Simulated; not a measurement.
# Hf/BP/Hf, plane by plane

A film of BP between Hf on both sides, with empty space beyond the electrodes. The atoms were relaxed with PBE.

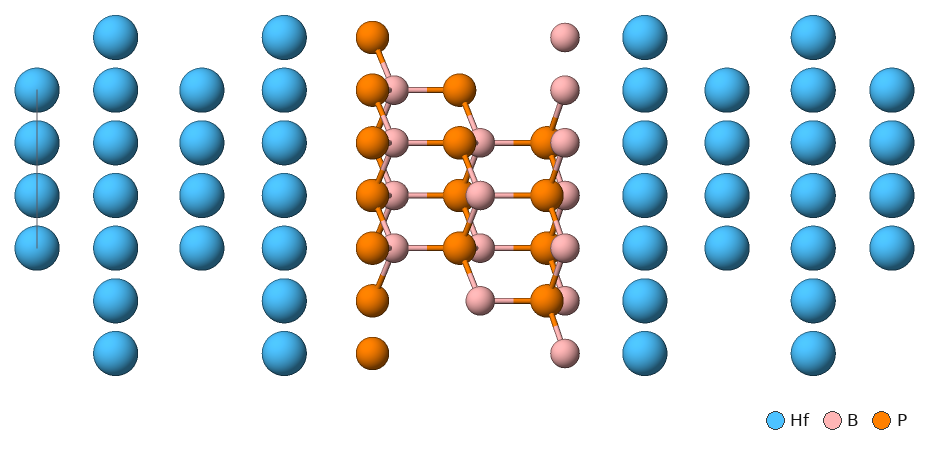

BP has the zinc-blende structure here. Left to right the picture shows four planes of Hf, six planes that each hold B or P, and four planes of Hf. From its first to its last plane the BP film measures 5.85 Å. Next to it the electrodes' nearest planes stand 2.68 Å away on the left and 2.43 Å on the right. To share one net in the plane, the materials are stretched (+) or compressed (−) along the interface: BP by −0.5 %.

| plane | atoms | distance to the next (Å) |
| --- | --- | --- |
| 1 | 1 Hf | 2.39 |
| 2 | 1 Hf | 2.62 |
| 3 | 1 Hf | 2.50 |
| 4 | 1 Hf | 2.68 |
| 5 | 1 P | 0.66 |
| 6 | 1 B | 1.99 |
| 7 | 1 P | 0.63 |
| 8 | 1 B | 2.03 |
| 9 | 1 P | 0.55 |
| 10 | 1 B | 2.43 |
| 11 | 1 Hf | 2.50 |
| 12 | 1 Hf | 2.62 |
| 13 | 1 Hf | 2.39 |
| 14 | 1 Hf |  |

The run (relaxation of atoms, PBE, Hf8B3P3, 14 atoms, k-mesh 8×8×1, cutoff 420 eV) took 58 s on 4 threads of Arm Neoverse V2, shared host.
